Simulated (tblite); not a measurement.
# Frequency calculation, with input and output: C₅H₆BFSi

System: C₅H₆BFSi.
Method: GFN2-xTB harmonic vibrations, gas phase (tblite 0.8.0).

It belongs to a series of runs on one base structure; here: H on Si replaced by BH2.

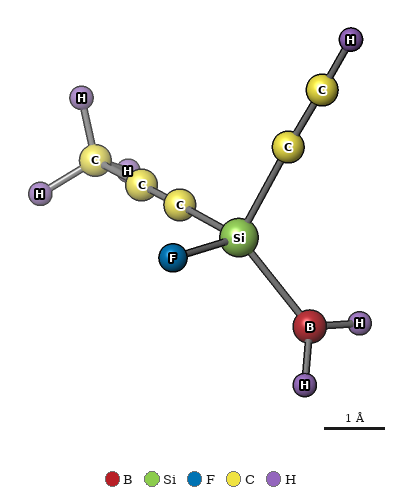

Fig. 1: The structure as given in the input (ball-and-stick view, seen at a tilt).

Input file
```
{"job": {"kind": "ir", "xc": "GFN2-xTB", "basis": "xTB"}, "charge": 0, "multiplicity": 1}
B     -1.869173    -2.017915     0.734014
Si    -1.191825    -0.418294    -0.149335
F     -1.433591    -0.484868    -1.765850
C     -2.042195     1.159769     0.356262
C     -2.619902     2.154583     0.704575
C      0.624037    -0.086400     0.022069
C      1.808110     0.105386     0.138506
C      3.226721     0.348344     0.271168
H     -2.406904    -2.873554     0.146323
H     -1.755125    -2.157384     1.889295
H     -3.117002     3.035029     0.996983
H      3.767631    -0.162512    -0.525454
H      3.427170     1.417593     0.205406
H      3.581370    -0.020250     1.233896
```

The first line tells a small driver script what to run in tblite; the rest is the geometry in Å.

Command:
```bash
OMP_NUM_THREADS=1 python <driver script> task.json out
```

Log
```
mode    cm-1     km/mol
  1      23.8      0.04
  2      55.8      0.32
  3      70.8      1.25
  4      83.3      0.95
  5     108.7      0.40
  6     134.1      1.96
  7     171.9      2.58
  8     208.8     14.10
  9     234.6     17.14
 10     274.7     23.95
 11     297.8     28.79
 12     325.3      9.60
 13     332.3     28.14
 14     504.5     40.56
 15     641.6    119.26
 16     660.2     16.72
 17     673.1     31.20
 18     681.2     23.83
 19     722.0     64.26
 20     733.4     58.64
 21     769.0    246.63
 22    1014.9      6.39
 23    1016.0      6.20
 24    1102.0      3.16
 25    1192.2     25.41
 26    1382.8      1.70
 27    1449.4      6.65
 28    1450.6      7.05
 29    2206.9     38.60
 30    2323.6    245.60
 31    2657.5     58.01
 32    2689.6    110.36
 33    3000.1     21.50
 34    3002.6     18.61
 35    3009.1     24.44
 36    3351.2      3.49
```

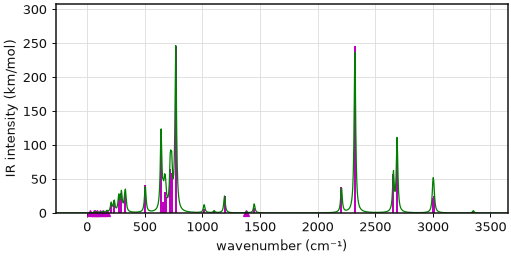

Fig. 2: Harmonic infrared spectrum, unscaled: sticks (degenerate modes added up, dark ones marked on the axis) with a Lorentzian envelope of 16 cm⁻¹ full width, scaled to the tallest stick. 36 modes from 24 to 3351 cm⁻¹, none imaginary. The strongest line is at 769 cm⁻¹ (247 km/mol).

Key numbers

| quantity | value |
| --- | --- |
| outcome | converged |
| total energy | −580.9375 eV |
| zero-point energy | 55.1180 kcal/mol |
| hardware | 1 CPU thread, shared host |
| wall time | 0.77 s |
| peak memory | 0.18 GiB |

Hardware used: one thread of Arm Neoverse N1. The machine was shared with other jobs.
